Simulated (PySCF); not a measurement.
Atomic calculation for Nb

- system: Nb, configuration 1s2 2s2 2p6 3s2 3p6 3d10 4s2 4p6 4d5, multiplicity 6.
- method: unrestricted LC-wPBE, def2-TZVPPD with ECP28, scalar-relativistic core potential (PySCF)

Input file:
```python
from pyscf import gto, scf, dft, mp, cc
mol = gto.M(atom="Nb 0 0 0", charge=0, spin=5, symmetry="D2h",
            basis="def2-TZVPPD",
            ecp="def2-TZVPPD")
mf = dft.UKS(mol, xc="LC_WPBE")
mf.irrep_nelec = {'Ag': (3, 1), 'B1g': (1, 0), 'B2g': (1, 0), 'B3g': (1, 0), 'B1u': (1, 1), 'B2u': (1, 1), 'B3u': (1, 1)}
mf.kernel()
```

The script is an equivalent of what the driver set up; the driver started from orbitals of its own, so the log can be shorter than this script's would be, and it computed the properties (radii, ⟨L²⟩, response) afterwards. It held the occupations shell by shell, which the script's counts by irreducible representation don't always enforce.

Hardware: 1 CPU thread, shared host.

Log (extracts):
```
damping factor = 0
level_shift factor = 0
DIIS = <class 'pyscf.scf.diis.CDIIS'>
diis_start_cycle = 1
diis_space = 10
diis_damp = 0
SCF conv_tol = 1e-09
SCF conv_tol_grad = None
number electrons alpha = 9  beta = 4
XC functionals = LC_WPBE
    O. A. Vydrov and G. E. Scuseria.,  J. Chem. Phys. 125, 234109 (2006)
cycle= 1 E= -56.7836039140243  delta_E= -0.000955  |g|= 0.0102  |ddm|= 0.11
cycle= 2 E= -56.7836493327185  delta_E= -4.54e-05  |g|= 0.00646  |ddm|= 0.0148
cycle= 3 E= -56.7836653205809  delta_E= -1.6e-05  |g|= 0.00066  |ddm|= 0.00575
cycle= 4 E= -56.7836656229453  delta_E= -3.02e-07  |g|= 5.77e-05  |ddm|= 0.00127
cycle= 5 E= -56.7836656250536  delta_E= -2.11e-09  |g|= 1.62e-06  |ddm|= 0.000117
cycle= 6 E= -56.7836656250554  delta_E= -1.74e-12  |g|= 1.73e-07  |ddm|= 2.92e-06
converged SCF energy = -56.7836656250554  <S^2> = 8.7523386  2S+1 = 6.0007795
```

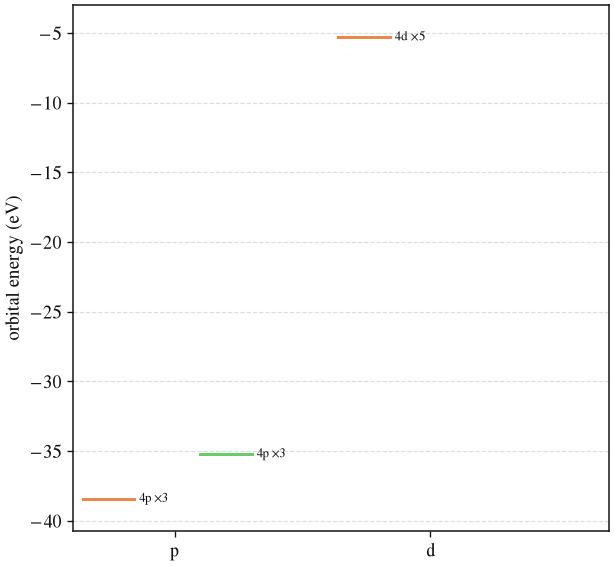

Orbital energies of the mean field, from the top down to −38.4 eV, by angular momentum, α spin at the left of each column and β at the right; ×n counts the orbitals under one label. The highest filled orbital is 4d α at −5.31 eV, the lowest empty one s α at −0.402 eV.

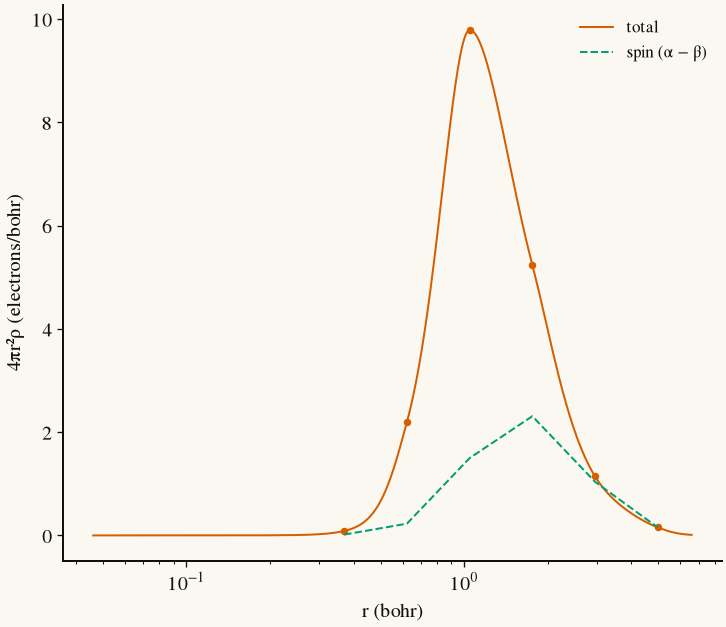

Spherically averaged radial density 4πr²ρ of the mean field (valence electrons alone, under a core potential) and its spin part; markers are the stored points, which are sparse, and the line is a monotone interpolation between them. The largest stored value is 9.79 electrons/bohr at r = 1.0 bohr. Root-mean-square radii of the shells: 4s 1.25, 4p 1.42, 4d 2.49 bohr.

Key numbers:

| quantity | value |
| --- | --- |
| outcome | converged |
| total energy (valence electrons, under a core potential) | −56.783666 hartree |
| ⟨S²⟩ | 8.752 |
| SCF iterations | 6 |
| CPU time | 0.8 s (integrals apart) |

Remarks:

This is not the ground configuration of the species.
